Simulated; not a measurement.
**Bi2Se3 quintuple layer monolayer in a perpendicular field**

Aim: how the Bi2Se3 quintuple layer monolayer screens a field along its normal, and what the field does to its bands. A positive field points along +c.

Method: plane-wave DFT, PBE-D3(BJ), built-in PAW (set soft_1); PAW set soft_1, in the first sound run; inputs show where later runs differ.

### 1. Starting point

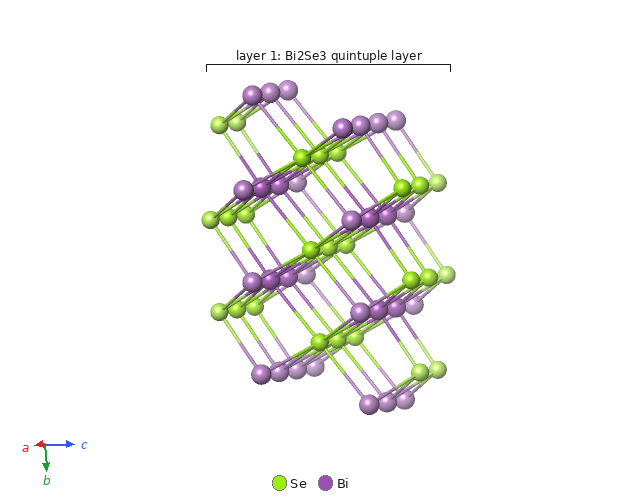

Start, viewed from the side, with the c axis across the page; selenium green, bismuth purple. 2×2×1 cells are drawn. Some periodic images of atoms are drawn too.

The cell holds 5 atoms: 3 Se and 2 Bi. Its edges and angles: a = 4.190 Å, b = 4.190 Å, c = 45.400 Å, α = 90.0°, β = 90.0°, γ = 120.0°. Vacuum lies along c.

### 2. Relaxation

The starting cell is a guess, so the in-plane lattice and the atoms are relaxed first, with the slab cut off from its images along the normal.

Input file input.yaml:

```yaml
crystal:
  lattice:
    - [4.19, 0.0, 0.0]
    - [-2.095, 3.6286464419, 0.0]
    - [0.0, 0.0, 45.4000000022]
  atoms:
    - { symbol: Se, position: [0.3333333333, 0.6666666667, 0.4207048458] }
    - { symbol: Bi, position: [0.6666666667, 0.3333333333, 0.4570484581] }
    - { symbol: Se, position: [0.0, 0.0, 0.5] }
    - { symbol: Bi, position: [0.3333333333, 0.6666666667, 0.5429515419] }
    - { symbol: Se, position: [0.6666666667, 0.3333333333, 0.5792951542] }
  periodic: [true, true, false]
kpoints:
  mp_grid: { grid: [12, 12, 1] }
hamiltonian:
  xc: pbe
  dispersion: d3bj
  pseudopotentials: { kind: paw, paw: { folder: soft_1 } }
scf:
  occupations: { method: fermi_dirac, width: 0.05 }
  convergence: { dr2_threshold: 1.0e-09 }
relax:
  f_tol: 0.004
  max_steps: 90
  cell: {}
output:
  write_potential: true
  write_density: true
  volumetric_format: npy
```

Started as:

```bash
$ dft run input.yaml --threads 4 --pin off --max-ram 6144MiB --backend cpu --events-out ev --progress --plain --runs-dir out
```

Numbers of over 12 decimals in the logs are rounded to 6 here.

What it wrote:

```text
Warning: relax.cell: scf.convergence.dr2_threshold = 1e-9 eV is looser than the 1.69010275792e-10 eV advised for a relaxation that steers and ends on the stress (1e-10 eV for each atom of the cell: 5, times the square of relax.cell.stress_2d_tol = 0.05 N/m over 17.2 Å (the atoms' height at the walk's start and 5 Å past either face), 2.907e-2 GPa, over a crystal's default 0.05). What an SCF threshold leaves in a stress goes as its square root, and in the free energy as the threshold itself, and one threshold admits the most on a small cell: [figures from the program's tests cut] Set scf.convergence.dr2_threshold to 1.69010275792e-10 eV or tighter. [rest of the remark cut]
Engine: dft, aarch64-unknown-linux-gnu
Pseudopotentials: kind: paw
Pseudopotential: Se, paw, valence charge 16, recommended cutoff 420 eV (normal), soft_1/Se.paw
Pseudopotential: Bi, paw, valence charge 15, recommended cutoff 420 eV (normal), soft_1/Bi.paw
Functional definition: PBE
  parameter kappa = 0.804
  parameter beta = 0.066725
  exchange = pbe_x(kappa = kappa, mu = beta*pi^2/3)
  correlation = pbe_c(beta = beta)
Crystal: 5 atoms, lattice volume = 690.263 Å³
Basis set: ecut = 420 eV, 13285 PW (Γ), exchange–correlation on 60×60×640 points (8 copies of the dense FFT grid, shifted against one another)
Bands: 47, of which v1, the nominal top of the filled ones, is band 39 counted from 1 (38 counted from 0)
Symmetry: 12 space group operations
Space group: P-3m1 (ITA 164), of the structure as read, at distance tolerance 8.8e-5 Å
k-points: 19 of 144
Non-local potential: Se, projectors of the file, l = 0: 2, l = 1: 2, l = 2: 3, l = 3: 1
Non-local potential: Bi, projectors of the file, l = 0: 2, l = 1: 2, l = 2: 2, l = 3: 1
PAW form: soft (Blöchl's): semilocal exchange-correlation on the pseudo side does not see the compensation charge
PAW one-centre angular grid: Se, 590 points (default); XC on 64 Gauss nodes
PAW one-centre angular grid: Bi, 590 points (default); XC on 64 Gauss nodes
Initial density: superposition of atomic densities (neutral atoms: chi_scale 0, normalization atom)
Initial wavefunctions: pseudopotential atomic-orbital guess
Functional: x = pbe(κ = 0.804, μ = 0.219515), c = pbe(β = 0.066725)
SCF iter   1: F=—  HF=-41210.117335 eV  |F-HF|=—  |Δ(HF+E_count)|=         —  Δρ=1.48e-2  dr2=4.61e0  ethr=3.10e-3  ⟨swp⟩=17.1  Hψ=5186  notcnv=0  defer=3
preconditioner: auto → Resta (q_TF=auto, 1.897 Å⁻¹)  ε∞=1.7  [insulator: Δε(μ)=1.517 eV  Ē_g=9.237 eV  σ=0.050 eV  W_gap=1.00  n_scr=92 (ndim 8)  ℏωp=7.5 eV  f_vac=0.762  D(μ)=0.00/eV (n_scr^D=0)  ε∞_Penn≈1.7  vacuum switching on, ρ_ref=6.2e-3 e/Å³]
SCF iter   2: F=—  HF=-41209.919261 eV  |F-HF|=—  |Δ(HF+E_count)|=   1.98e-1  Δρ=1.16e-2  dr2=7.86e0  ethr=3.10e-3  ⟨swp⟩=4.6  Hψ=1834  notcnv=0  defer=28
SCF iter   3: F=—  HF=-41209.293467 eV  |F-HF|=—  |Δ(HF+E_count)|=   6.26e-1  Δρ=5.97e-3  dr2=1.24e0  ethr=3.10e-3  ⟨swp⟩=4.2  Hψ=1579  notcnv=0  defer=27
SCF iter   4: F=—  HF=-41209.162923 eV  |F-HF|=—  |Δ(HF+E_count)|=   1.31e-1  Δρ=2.91e-3  dr2=1.22e-1  ethr=1.59e-3  ⟨swp⟩=2.7  Hψ=1254  notcnv=0  defer=31
SCF iter   5: F=—  HF=-41209.154755 eV  |F-HF|=—  |Δ(HF+E_count)|=   8.17e-3  Δρ=6.32e-4  dr2=5.32e-3  ethr=1.56e-4  ⟨swp⟩=3.1  Hψ=1355  notcnv=0  defer=31
SCF iter   6: F=—  HF=-41209.154444 eV  |F-HF|=—  |Δ(HF+E_count)|=   3.12e-4  Δρ=1.44e-4  dr2=2.09e-4  ethr=6.83e-6  ⟨swp⟩=2.8  Hψ=1397  notcnv=0  defer=31
SCF iter   7: F=—  HF=-41209.154527 eV  |F-HF|=—  |Δ(HF+E_count)|=   8.29e-5  Δρ=5.13e-5  dr2=1.30e-5  ethr=2.68e-7  ⟨swp⟩=3.0  Hψ=1716  notcnv=0  defer=31
SCF iter   8: F=—  HF=-41209.154528 eV  |F-HF|=—  |Δ(HF+E_count)|=   1.40e-6  Δρ=3.27e-5  dr2=2.00e-5  ethr=1.67e-8  ⟨swp⟩=3.0  Hψ=1890  notcnv=0  defer=31
SCF iter   9: F=—  HF=-41209.154523 eV  |F-HF|=—  |Δ(HF+E_count)|=   4.92e-6  Δρ=1.08e-5  dr2=6.99e-7  ethr=1.67e-8  ⟨swp⟩=2.1  Hψ=1622  notcnv=0  defer=31
SCF iter  10: F=—  HF=-41209.154338 eV  |F-HF|=—  |Δ(HF+E_count)|=   1.85e-4  Δρ=1.93e-6  dr2=6.34e-8  ethr=8.96e-10  ⟨swp⟩=3.0  Hψ=1882  notcnv=0  defer=31
SCF iter  11: F=—  HF=-41209.154338 eV  |F-HF|=—  |Δ(HF+E_count)|=   5.85e-9  Δρ=1.27e-6  dr2=1.43e-8  ethr=8.13e-11  ⟨swp⟩=4.0  Hψ=2167  notcnv=0  defer=31
SCF iter  12: F=-41209.154338 eV  HF=-41209.154338 eV  |F-HF|=2.69e-10  |Δ(HF+E_count)|=   1.09e-9  Δρ=2.46e-7  dr2=7.32e-10  ethr=1.28e-12  ⟨swp⟩=11.2  Hψ=7412  notcnv=0
SCF 1 converged in 12 iterations: F = -41209.154338 eV  dr2 = 7.32e-10
  greatest PAW one-centre occupation: 1.000 electrons in one spin orbital (limit 2), on the Se atom at site 4 (counted from 0), in its partial waves of l = 2
relax step   1: F+E_penalty+E_count = -41209.15433795 eV  Δ(F+E_penalty+E_count) = +0.000e0 eV  max|allowed force component| = 6.573e-1 eV/Å  Δτ_max = 0.0000 Å  P = -2.983 N/m  Ω = 690.263 Å³  fix = [c, alpha, beta]  reactions: c -0.000 N/m  (12 SCF iters, accepted)
Crystal: 5 atoms, lattice volume = 677.652 Å³
Basis set: ecut = 420 eV, 13069 PW (Γ), exchange–correlation on 60×60×640 points (8 copies of the dense FFT grid, shifted against one another)
Initial density: handed on by an earlier stage of this run
Initial wavefunctions: those handed on with the density
iter 1 solved again at ethr=1.09e-4 eV; its pass at ethr=3.10e-3 eV (dr2=8.51e-2 eV) is discarded
SCF iter   1: F=—  HF=-41209.212856 eV  |F-HF|=—  |Δ(HF+E_count)|=         —  Δρ=2.40e-3  dr2=8.67e-2  ethr=1.09e-4  ⟨swp⟩=3.6  Hψ=5163  notcnv=0
preconditioner: auto → Resta (q_TF=auto, 1.903 Å⁻¹)  ε∞=1.7  [insulator: Δε(μ)=0.762 eV  Ē_g=9.351 eV  σ=0.050 eV  W_gap=1.00  n_scr=92 (ndim 8)  ℏωp=7.5 eV  f_vac=0.773  D(μ)=0.00/eV (n_scr^D=0)  ε∞_Penn≈1.7  vacuum switching on, ρ_ref=6.3e-3 e/Å³]
SCF iter   2: F=—  HF=-41209.216618 eV  |F-HF|=—  |Δ(HF+E_count)|=   3.76e-3  Δρ=1.82e-3  dr2=1.43e-1  ethr=1.09e-4  ⟨swp⟩=4.8  Hψ=1749  notcnv=0
SCF iter   3: F=—  HF=-41209.200791 eV  |F-HF|=—  |Δ(HF+E_count)|=   1.58e-2  Δρ=1.05e-3  dr2=1.22e-2  ethr=1.09e-4  ⟨swp⟩=4.1  Hψ=1392  notcnv=0  defer=1
SCF iter   4: F=—  HF=-41209.199531 eV  |F-HF|=—  |Δ(HF+E_count)|=   1.26e-3  Δρ=3.29e-4  dr2=6.31e-4  ethr=1.56e-5  ⟨swp⟩=2.6  Hψ=1411  notcnv=0  defer=3
SCF iter   5: F=—  HF=-41209.199630 eV  |F-HF|=—  |Δ(HF+E_count)|=   9.87e-5  Δρ=1.06e-4  dr2=3.59e-5  ethr=8.09e-7  ⟨swp⟩=2.9  Hψ=1555  notcnv=0  defer=3
SCF iter   6: F=—  HF=-41209.199662 eV  |F-HF|=—  |Δ(HF+E_count)|=   3.25e-5  Δρ=2.16e-5  dr2=3.39e-6  ethr=4.60e-8  ⟨swp⟩=3.6  Hψ=1897  notcnv=0  defer=3
SCF iter   7: F=—  HF=-41209.199476 eV  |F-HF|=—  |Δ(HF+E_count)|=   1.86e-4  Δρ=4.70e-6  dr2=1.60e-7  ethr=4.34e-9  ⟨swp⟩=2.9  Hψ=1731  notcnv=0  defer=3
[...]
SCF iter   2: F=—  HF=-41209.255316 eV  |F-HF|=—  |Δ(HF+E_count)|=   2.04e-3  Δρ=1.08e-3  dr2=5.34e-2  ethr=3.26e-5  ⟨swp⟩=4.2  Hψ=1590  notcnv=0
SCF iter   3: F=—  HF=-41209.249608 eV  |F-HF|=—  |Δ(HF+E_count)|=   5.71e-3  Δρ=5.46e-4  dr2=2.14e-3  ethr=3.26e-5  ⟨swp⟩=3.0  Hψ=1292  notcnv=0
SCF iter   4: F=—  HF=-41209.249389 eV  |F-HF|=—  |Δ(HF+E_count)|=   2.19e-4  Δρ=1.34e-4  dr2=8.37e-5  ethr=2.75e-6  ⟨swp⟩=3.2  Hψ=1489  notcnv=0
SCF iter   5: F=—  HF=-41209.249412 eV  |F-HF|=—  |Δ(HF+E_count)|=   2.30e-5  Δρ=5.36e-5  dr2=1.10e-5  ethr=1.07e-7  ⟨swp⟩=3.6  Hψ=2022  notcnv=0
SCF iter   6: F=—  HF=-41209.249413 eV  |F-HF|=—  |Δ(HF+E_count)|=   5.85e-7  Δρ=1.11e-5  dr2=7.89e-7  ethr=1.42e-8  ⟨swp⟩=2.8  Hψ=1326  notcnv=0
SCF iter   7: F=—  HF=-41209.249227 eV  |F-HF|=—  |Δ(HF+E_count)|=   1.86e-4  Δρ=3.05e-6  dr2=7.31e-8  ethr=1.01e-9  ⟨swp⟩=3.1  Hψ=1675  notcnv=0
SCF iter   8: F=—  HF=-41209.249227 eV  |F-HF|=—  |Δ(HF+E_count)|=   4.55e-8  Δρ=1.23e-6  dr2=8.17e-9  ethr=9.38e-11  ⟨swp⟩=3.1  Hψ=1724  notcnv=0
SCF iter   9: F=-41209.249227 eV  HF=-41209.249227 eV  |F-HF|=7.64e-10  |Δ(HF+E_count)|=   2.82e-8  Δρ=2.55e-7  dr2=4.51e-10  ethr=1.28e-12  ⟨swp⟩=12.3  Hψ=6488  notcnv=0
SCF 3 converged in 9 iterations: F = -41209.249227 eV  dr2 = 4.51e-10
relax step   3: F+E_penalty+E_count = -41209.24922742 eV  Δ(F+E_penalty+E_count) = -4.975e-2 eV  max|allowed force component| = 8.951e-3 eV/Å  Δτ_max = 0.0974 Å  P = -0.456 N/m  Ω = 675.419 Å³  energy of the carried Pulay correction = +2.003e-4 eV  fix = [c, alpha, beta]  reactions: c -0.000 N/m  (9 SCF iters, accepted)
[...]
relax step   4: F+E_penalty+E_count = -41209.25105844 eV  Δ(F+E_penalty+E_count) = -1.831e-3 eV  max|allowed force component| = 6.886e-3 eV/Å  Δτ_max = 0.0113 Å  P = -0.154 N/m  Ω = 670.782 Å³  energy of the carried Pulay correction = +2.637e-4 eV  fix = [c, alpha, beta]  reactions: c -0.000 N/m  (7 SCF iters, accepted)
[...]
relax step   5: F+E_penalty+E_count = -41209.25127873 eV  Δ(F+E_penalty+E_count) = -2.203e-4 eV  max|allowed force component| = 1.118e-3 eV/Å  Δτ_max = 0.0033 Å  P = -0.009 N/m  Ω = 668.877 Å³  energy of the carried Pulay correction = +2.899e-4 eV  fix = [c, alpha, beta]  reactions: c -0.000 N/m  (7 SCF iters, accepted)
Initial wavefunctions: pseudopotential atomic-orbital guess (no wavefunctions were taken with the density)
iter 1 solved again at ethr=7.35e-7 eV; its pass at ethr=3.10e-3 eV (dr2=5.73e-4 eV) is discarded
SCF iter   1: F=—  HF=-41209.250919 eV  |F-HF|=—  |Δ(HF+E_count)|=         —  Δρ=9.81e-6  dr2=1.47e-7  ethr=7.35e-7  ⟨swp⟩=5.5  Hψ=8746  notcnv=0
eigensolver tolerance schedule: the retry pair's looser diagonalisation over-reported the residual by 3896.25 of it (diagonalisation noise at 12.19 of the residual, at the tolerance the schedule requests for it); recorded, not acted on — ethr = c·dr2/N_el stays at c = 1.0e-1
SCF iter   2: F=—  HF=-41209.250981 eV  |F-HF|=—  |Δ(HF+E_count)|=   6.25e-5  Δρ=5.08e-6  dr2=4.97e-8  ethr=1.89e-10  ⟨swp⟩=5.2  Hψ=2966  notcnv=0
SCF iter   3: F=—  HF=-41209.250981 eV  |F-HF|=—  |Δ(HF+E_count)|=   3.50e-8  Δρ=1.72e-6  dr2=3.22e-8  ethr=6.38e-11  ⟨swp⟩=2.9  Hψ=1752  notcnv=0
SCF iter   4: F=—  HF=-41209.250981 eV  |F-HF|=—  |Δ(HF+E_count)|=   1.52e-9  Δρ=9.05e-7  dr2=2.74e-8  ethr=4.12e-11  ⟨swp⟩=2.7  Hψ=1159  notcnv=0
SCF iter   5: F=—  HF=-41209.250981 eV  |F-HF|=—  |Δ(HF+E_count)|=   3.03e-9  Δρ=4.96e-7  dr2=1.16e-9  ethr=3.51e-11  ⟨swp⟩=2.1  Hψ=1138  notcnv=0
SCF iter   6: F=-41209.250981 eV  HF=-41209.250981 eV  |F-HF|=3.42e-10  |Δ(HF+E_count)|=  1.67e-10  Δρ=1.29e-7  dr2=5.69e-11  ethr=1.28e-12  ⟨swp⟩=16.2  Hψ=6921  notcnv=0
SCF 6 converged in 6 iterations: F = -41209.250981 eV  dr2 = 5.69e-11
relax step   6: F+E_penalty+E_count = -41209.25098141 eV  Δ(F+E_penalty+E_count) = +2.973e-4 eV  max|allowed force component| = 1.093e-3 eV/Å  Δτ_max = 0.0000 Å  P = -0.008 N/m  Ω = 668.877 Å³  fix = [c, alpha, beta]  reactions: c -0.000 N/m  stress off target by 8.49e-3 N/m on what of the cell is left free  SCF on the basis re-selected at this cell (its energy is not comparable with the rows above)  (6 SCF iters)
basis re-selected at this cell: Δ(F+E_penalty+E_count) = +2.973e-4 eV, ΔP = +0.000 N/m vs the last step (what re-selecting the basis moved, of the pressure what is left beyond the Pulay correction that the steps carried, after the strain that the cell walked since its last selection, with what the two solves' SCF thresholds leave and, on support functions, any second-order correction that the steps lacked; it is no m [...]
WARN: The output density's exchange-correlation potential varies sharply where the density is thin. Do not read a vacuum level from v_tot or v_xc, or from such a field of the output density. On a cell that repeats whose density bears no net charge and no dipole along the vacuum's axis use v_es (v_loc + v_h of the components); under efield.dipole_correction with no amplitude use v_es + v_field, which holds any externa [...]
SCF converged after 6 iterations
Free energy (F): -41209.250981 eV
Harris-Foulkes:  -41209.250981 eV  (|F-HF|=3.42e-10)
Internal energy: -41209.250976 eV  (E = F + TS)
E sigma→0 (E₀):  -41209.250979 eV
Entropy (-TS):   -0.000006 eV (-0.001 meV/atom)
Fermi energy:    -5.391606 eV
--- Per-component energies (eV) ---
  E_band       = -2462.422213
  E_kinetic    = 834.812175
  E_local      = -323103.981241  (includes V_loc(G=0)·N_el)
  E_nonlocal   = -245.039247
  E_hartree    = 160866.959757
  E_xc         = -560.137077
  E_vxc        = -534.718015  (∫ρ·V_xc dr)
  E_paw        = -27712.533882  (= ΣΔE_a)
  E_vpaw       = -1147.414138  (= ΣTr[D̂ρ^β])
  E_aug_tail   = -0.000733  (compensation charges beyond the density's cutoff)
  E_ewald      = 148712.263118
  E_disp       = -1.593846  (pairwise vdW)
  E_smearing   = -0.000006  (= −TS)
  E_closure    = 0.000000  (closes the sum)
  Σ components = -41209.250981   (vs F -41209.250981, Δ=0.00e0)
--- Forces (eV/Å), atoms counted from 1 ---
  atom   1  Se     0.00000000     0.00000000     0.00016859
  atom   2  Bi     0.00000000    -0.00000000    -0.00109345
  atom   3  Se    -0.00000000     0.00000000     0.00000000
  atom   4  Bi     0.00000000     0.00000000     0.00109345
  atom   5  Se     0.00000000    -0.00000000    -0.00016859
  max |Σ_I F_I| component: 2.31e-18 eV/Å
--- 2D stress c σ (N/m, compression-positive) ---
       -0.008491      -0.000000      -0.000000
       -0.000000      -0.008491      -0.000000
       -0.000000      -0.000000      -0.000000
  P = ½ c Tr σ = -0.0085 N/m
--- Band table (eV; the first three rows and the last of 19) ---
  k-point 0: bands = [... 35 lower, -6.6857, -6.5798, -6.5798, -6.3046, -4.9985, -3.7491, -3.7491, -3.2426, ... 4 higher]
  k-point 1: bands = [... 35 lower, -7.0252, -6.5444, -6.3485, -6.0006, -4.5636, -3.9948, -3.6366, -3.0263, ... 4 higher]
  k-point 2: bands = [... 35 lower, -7.2414, -6.5336, -6.2775, -6.0119, -4.2717, -3.4771, -3.3962, -3.0639, ... 4 higher]
  k-point 18: bands = [... 35 lower, -8.2294, -7.2683, -6.3484, -6.3484, -3.6353, -2.8340, -2.8340, -1.5754, ... 4 higher]
  the weakly bound empty levels are not read free of the cell's end (no_gap_told)
--- Relaxed structure (5 steps of the walk, 5 accepted, 1 SCFs on fresh bases) ---
  F+E_penalty+E_count = -41209.25098141 eV   max|allowed force component| = 1.093e-3 eV/Å   (the final SCF, on the basis selected at the relaxed cell)
  cell:  # Å, volume = 668.8775 Å³
    - [4.124583, 0, 0]
    - [-2.062291, 3.571994, 0]
    - [0, 0, 45.4000000022]
  atoms:
    - { symbol: Se, position: [0.333333, 0.666667, 0.422534] }
    - { symbol: Bi, position: [0.666667, 0.333333, 0.457321] }
    - { symbol: Se, position: [0, 0, 0.5] }
    - { symbol: Bi, position: [0.333333, 0.666667, 0.542679] }
    - { symbol: Se, position: [0.666667, 0.333333, 0.577466] }
```

Run time: 58 s. Hardware: 4 threads of Arm Neoverse V1, shared host; peak memory 1.4 GiB.

The steps of the relaxation:

| step | energy less that of the first step (eV) | largest force component (eV/Å) | volume (Å³) |
| --- | --- | --- | --- |
| 1 | 0.0000 | 0.6573 | 690.26 |
| 2 | -0.0451 | 0.5688 | 677.65 |
| 3 | -0.0949 | 0.0090 | 675.42 |
| 4 | -0.0967 | 0.0069 | 670.78 |
| 5 | -0.0969 | 0.0011 | 668.88 |
| 6* | -0.0966 | 0.0011 | 668.88 |

Relaxation steps marked * repeat the geometry before them on a plane-wave basis chosen anew for their cell, so energy and pressure can jump there.

The run keeps the 12 symmetry operations that it works with, so distortions that break them were not tested.

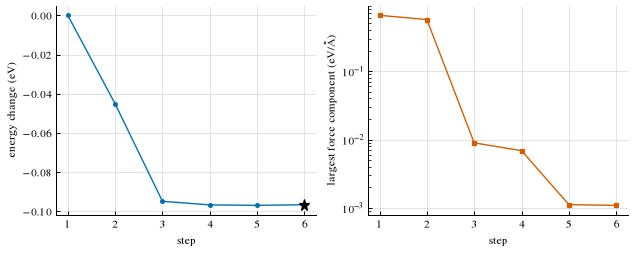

Energy and largest force along the relaxation. Stars mark steps on a basis chosen anew.

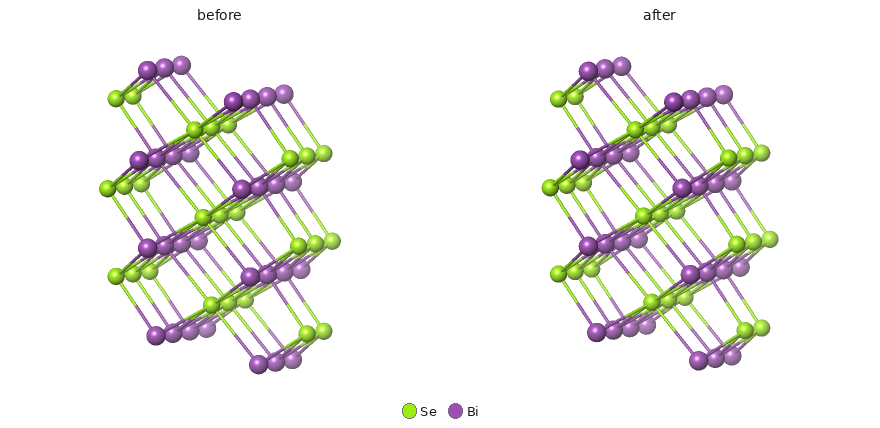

The structure before and after the relaxation, drawn at the same scale.

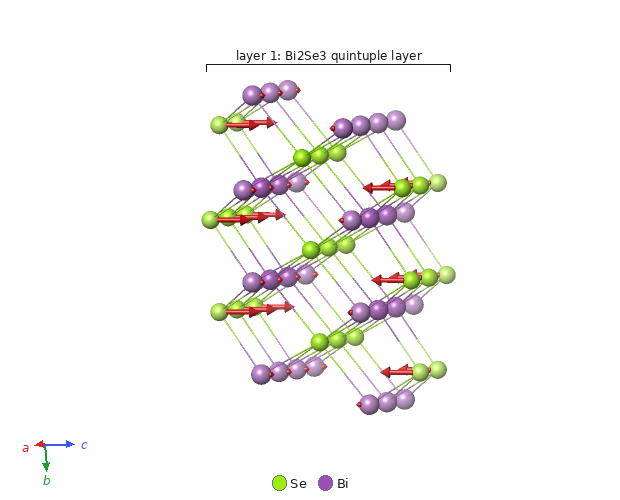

Displacements in the relaxation, exaggerated, measured against the changing cell; the longest in the cell stands for 0.08 Å. 2×2×1 cells are drawn. Some periodic images of atoms are drawn too.

| cell as run | before | after | change |
| --- | --- | --- | --- |
| a (Å) | 4.190 | 4.125 | -1.6 % |
| b (Å) | 4.190 | 4.125 | -1.6 % |

The atoms that moved most (Å, along periodic axes as changes of fractional coordinates times the final cell, across vacuum about the mean position):

| atom | dx | dy | dz | length |
| --- | --- | --- | --- | --- |
| Se1 | 0.000 | 0.000 | 0.083 | 0.083 |
| Se5 | 0.000 | 0.000 | -0.083 | 0.083 |
| Bi4 | 0.000 | 0.000 | -0.012 | 0.012 |
| Bi2 | 0.000 | 0.000 | 0.012 | 0.012 |

Final coordinates:

```cif
data_structure
_symmetry_space_group_name_H-M 'P 1'
_symmetry_Int_Tables_number 1
_cell_length_a 4.1246
_cell_length_b 4.1246
_cell_length_c 45.4000
_cell_angle_alpha 90.000
_cell_angle_beta 90.000
_cell_angle_gamma 120.000
_cell_volume 668.88
loop_
_atom_site_label
_atom_site_type_symbol
_atom_site_fract_x
_atom_site_fract_y
_atom_site_fract_z
_atom_site_occupancy
Se1 Se 0.33333 0.66667 0.42253 1
Bi2 Bi 0.66667 0.33333 0.45732 1
Se3 Se 0.00000 0.00000 0.50000 1
Bi4 Bi 0.33333 0.66667 0.54268 1
Se5 Se 0.66667 0.33333 0.57747 1
```

The lattice constant a goes from 4.190 to 4.125 Å.

(Continued in part 2 of 4.)

[Logs are printed without paths, hosts, clocks, repeated set-up lines and the standing remarks that a program may print on its own settings, such as how far it seeks lower states.]

[Hosts, paths, dates, database ids (printed as entryN), source tags and the programs' standing remarks are cut or masked in the printed files.]

[Maps of the electrostatic potential energy from the program leave out the sawtooth potential of an applied field or a dipole correction, so their vacuum need not be flat; planar profiles and work functions include it.]
